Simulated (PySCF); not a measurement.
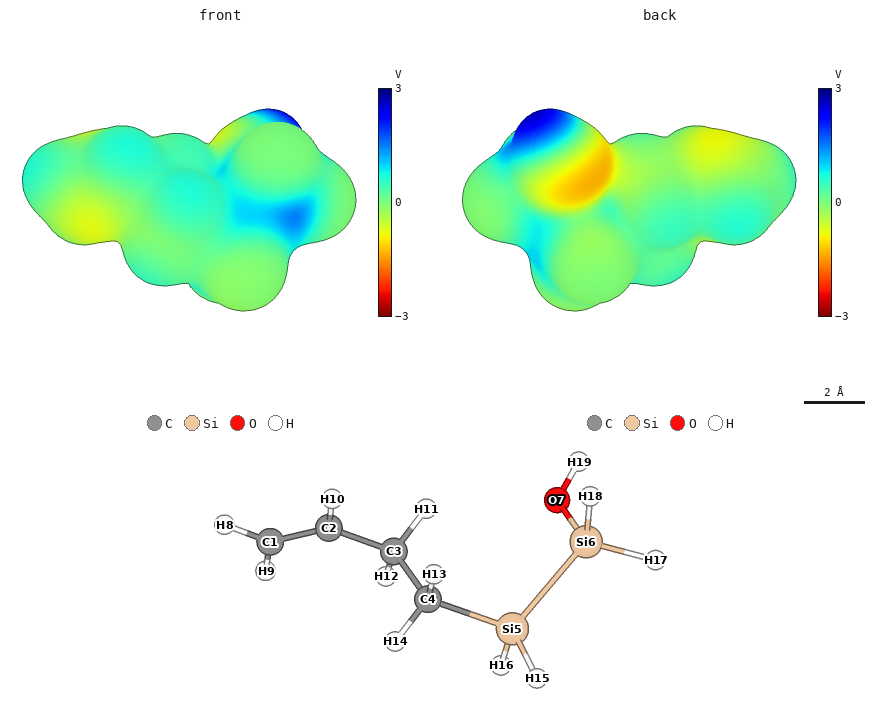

Figure. C4H12OSi2 (SMILES C=CCC[SiH2][SiH2]O). The molecular electrostatic potential painted on the density surface at 0.002 e/bohr³, seen from the front and from behind; the colour scale runs from red (negative) to blue (positive). The bare structure is drawn below in the same view.

Geometry: GFN2-xTB.

These are results of PBE0/pcSseg-1, SCF density, gas phase, non-relativistic (PySCF), not measurements.

```yaml
atoms:
  - { symbol: C, position_ang: [-3.4660, 0.2275, -0.4013] }
  - { symbol: C, position_ang: [-2.3682, -0.2794, 0.1280] }
  - { symbol: C, position_ang: [-0.9866, 0.2300, -0.1284] }
  - { symbol: C, position_ang: [-0.1500, -0.8152, -0.8734] }
  - { symbol: Si, position_ang: [1.6412, -0.2319, -1.1843] }
  - { symbol: Si, position_ang: [2.7759, 0.0743, 0.7958] }
  - { symbol: O, position_ang: [2.0655, 1.4064, 1.4181] }
  - { symbol: H, position_ang: [-4.4420, -0.1842, -0.2058] }
  - { symbol: H, position_ang: [-3.4349, 1.0854, -1.0536] }
  - { symbol: H, position_ang: [-2.4265, -1.1454, 0.7766] }
  - { symbol: H, position_ang: [-0.5037, 0.4658, 0.8240] }
  - { symbol: H, position_ang: [-1.0343, 1.1481, -0.7171] }
  - { symbol: H, position_ang: [-0.1411, -1.7420, -0.2942] }
  - { symbol: H, position_ang: [-0.6438, -1.0499, -1.8187] }
  - { symbol: H, position_ang: [2.2955, -1.2676, -2.0023] }
  - { symbol: H, position_ang: [1.5706, 0.9670, -2.0365] }
  - { symbol: H, position_ang: [4.2194, 0.3246, 0.6755] }
  - { symbol: H, position_ang: [2.6669, -1.0110, 1.7857] }
  - { symbol: H, position_ang: [2.3521, 1.8067, 2.2346] }
```

> Where is the surface potential most negative and most positive?

The most negative region (about −1.3 V) lies over O7, the most positive (about +2.5 V) over H19. O7 is a likely acceptor of a hydrogen bond.

Timing: the PBE0/pcSseg-1 NMR shielding run behind this (19 atoms in its input) took 72 s of wall time on one thread of Arm Neoverse N1, with a peak memory of 0.85 GiB. The host was shared with other jobs, which can slow a run.
